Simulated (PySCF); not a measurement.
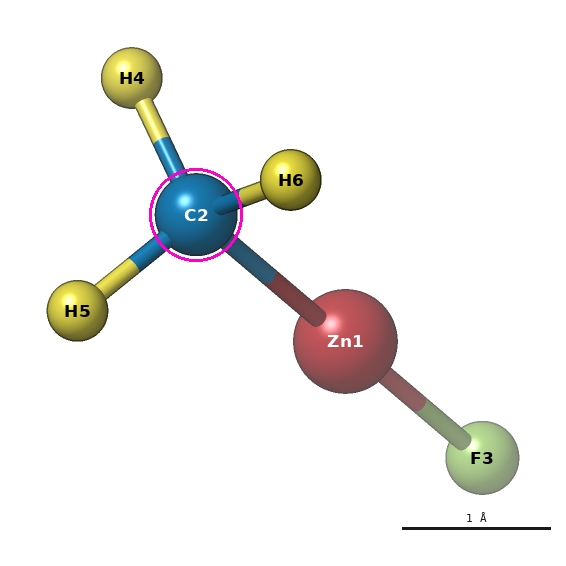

Orthographic view. Atoms fade into the background with distance from the viewer. The geometry was computed by an optimisation with PBE0-D4/def2-TZVP. No frequency run is at hand to confirm it as a minimum.

Name the neighbours of the circled atom.

Answer. The circled atom is C2; it is bonded to Zn1, H4, H5, H6.

Of Zn1 and C2, which is nearer the viewer?

Answer. C2; the bond to Zn1 points away from the viewer, so it looks shorter than its 1.91 Å.

Which atom is nearest the viewer?

Answer. H6, 1.4 Å in front of the mean position.

Which atom is farthest from the viewer?

Answer. F3, 2.1 Å behind the mean position.

The PBE0-D4/def2-TZVP relaxation behind this (6 atoms in its input) needed 64 s of wall time on 4 threads of Intel Xeon at 2.5 GHz. The host was shared with other jobs, which can slow a run.
